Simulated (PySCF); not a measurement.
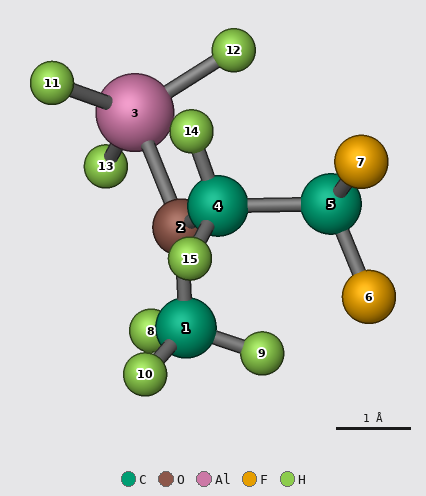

Figure 1. The structure (ball-and-stick view, seen at an oblique angle; atoms are numbered from 1 in the order of the input). Sticks mark near contacts.

# Run report: C$_{3}$H$_{9}$AlF$_{2}$O, excited-state calculation

The run: excited-state calculation of C$_{3}$H$_{9}$AlF$_{2}$O. Method and program: TDDFT CAM-B3LYP/aug-cc-pVDZ, vertical, gas phase, core orbitals frozen in the response (PySCF 2.14.0).

The geometry comes from this level: GFN2-xTB. It belongs to a series of runs on one base structure; here: CAM-B3LYP/aug-cc-pVDZ; 12 states; aux def2-qzvpp-jkfit.

**Log**
```
final grid: 128280 points
cycle   1  E = -636.8308866491  dE =  8.842e-01  |g| = 7.969e-01  |ddm| = 9.429e+00
cycle   2  E = -636.7919099006  dE =  3.898e-02  |g| = 9.951e-01  |ddm| = 2.541e+00
cycle   3  E = -636.9514526656  dE = -1.595e-01  |g| = 5.558e-02  |ddm| = 1.299e+00
cycle   4  E = -636.9519795905  dE = -5.269e-04  |g| = 2.187e-02  |ddm| = 1.798e-01
cycle   5  E = -636.9520765434  dE = -9.695e-05  |g| = 5.030e-03  |ddm| = 5.876e-02
cycle   6  E = -636.9520814413  dE = -4.898e-06  |g| = 2.195e-03  |ddm| = 1.707e-02
cycle   7  E = -636.9520822005  dE = -7.592e-07  |g| = 4.247e-04  |ddm| = 3.721e-03
cycle   8  E = -636.9520822423  dE = -4.179e-08  |g| = 7.531e-05  |ddm| = 1.285e-03
cycle   9  E = -636.9520822440  dE = -1.673e-09  |g| = 2.476e-05  |ddm| = 2.555e-04
cycle  10  E = -636.9520822441  dE = -1.617e-10  |g| = 8.788e-06  |ddm| = 8.013e-05
converged SCF energy = -636.9520822441

Static polarisability (au): isotropic 75.537, principal 69.805 75.868 80.936

Singlet excitations
state   eV       nm        f      main configurations
  1   6.5608    189.0   0.01141   H->L+3 0.34, H->L+4 0.21, H->L 0.13
  2   6.7484    183.7   0.01545   H-1->L+3 0.30, H-1->L+4 0.22, H-1->L 0.16
  3   7.1148    174.3   0.08755   H->L 0.49, H->L+2 0.18, H->L+3 0.12
  4   7.2702    170.5   0.04334   H-1->L 0.42, H-1->L+3 0.19, H-1->L+1 0.13
  5   7.3594    168.5   0.00358   H->L+2 0.29, H->L+7 0.12, H-1->L+1 0.08
  6   7.5216    164.8   0.01889   H->L+1 0.43, H-1->L 0.14, H->L 0.12
  7   7.6778    161.5   0.00415   H->L+1 0.28, H-1->L+1 0.27, H->L 0.12
  8   7.8188    158.6   0.05783   H->L+4 0.25, H-1->L+1 0.19, H->L+3 0.13
  9   7.9116    156.7   0.03479   H->L+5 0.21, H-1->L+2 0.17, H->L+8 0.09
 10   7.9489    156.0   0.09570   H-1->L+2 0.42, H-1->L+4 0.24
 11   8.0039    154.9   0.03658   H->L+3 0.14, H-1->L+4 0.13, H->L+2 0.12
 12   8.0555    153.9   0.00377   H-1->L+5 0.20, H-1->L+7 0.18, H-1->L+1 0.10

Triplet excitations (Tamm-Dancoff, eV): 6.1117 6.2684 6.9533 7.0818 7.1105
```

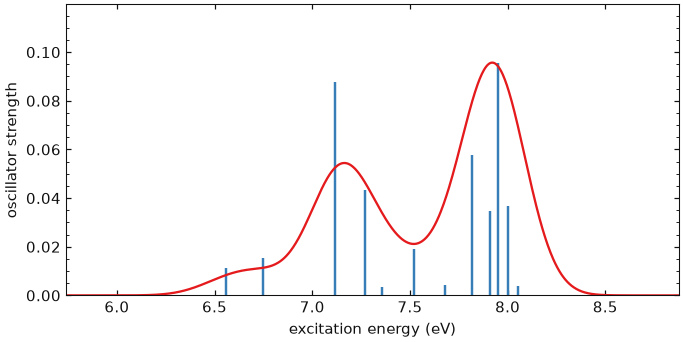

Figure 2. Computed excitations as sticks (degenerate states added up, dark ones marked on the axis), with a Gaussian envelope of 0.35 eV full width at half maximum, scaled to the tallest. Of the 12 states the lowest lies at 6.56 eV (f = 0.011); the strongest line is at 7.95 eV, or 156 nm (f = 0.096).

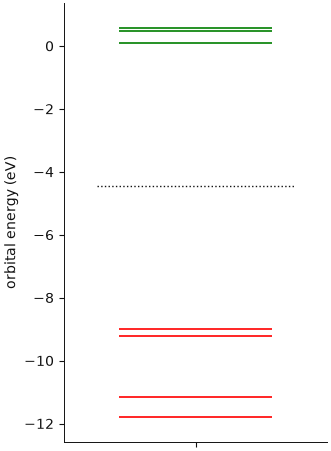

Figure 3. Orbital energies near the frontier; the dotted line parts filled from empty levels, and levels within 0.02 eV of each other stand side by side. Highest filled −9.01 eV, lowest empty 0.11 eV, 9.12 eV apart.

This output came from the following input.

**Input**
```
{"job": {"kind": "uv", "xc": "CAM-B3LYP", "basis": "aug-cc-pVDZ", "nstates": 12, "ntriplets": 5, "tda": false, "scf": {"aux": "def2-qzvpp-jkfit"}}, "charge": 0, "multiplicity": 1}
C     -0.524324     1.594017    -0.395307
O     -0.538952     0.197880    -0.148167
Al    -1.779144    -0.916491     0.743550
C      0.564375    -0.524092    -0.626924
C      1.806994    -0.350416     0.247938
F      2.399876     0.850384     0.025787
F      2.724859    -1.283017    -0.075907
H     -1.468036     1.971000    -0.004297
H      0.305869     2.082647     0.116677
H     -0.462665     1.790270    -1.468447
H     -2.126346    -1.866353    -0.466517
H     -0.792561    -1.514723     1.825416
H     -2.766347     0.236862     1.138767
H      0.271770    -1.579997    -0.583063
H      0.800805    -0.248647    -1.661849
H      1.576229    -0.430380     1.320934
```

The first line tells a small driver script what to run in PySCF; the rest is the geometry in Å.

Launch command:
```bash
OMP_NUM_THREADS=1 python <driver script> task.json out
```

**Key numbers**

| quantity | value |
| --- | --- |
| outcome | converged |
| total energy | −636.952082 hartree |
| HOMO | −9.01 eV |
| LUMO | 0.11 eV |
| dipole moment | 3.34 D |
| mean polarisability | 75.54 a.u. |
| lowest singlet excitation | 6.56 eV |
| hardware | 1 CPU thread, shared host |
| wall time | 53 s |
| peak memory | 1.1 GiB |

**Notes**

Settings chosen away from the usual ones: CAM-B3LYP/aug-cc-pVDZ; 12 states; aux def2-qzvpp-jkfit.

Hardware: one thread of Arm Neoverse V2. The machine was shared with other jobs.
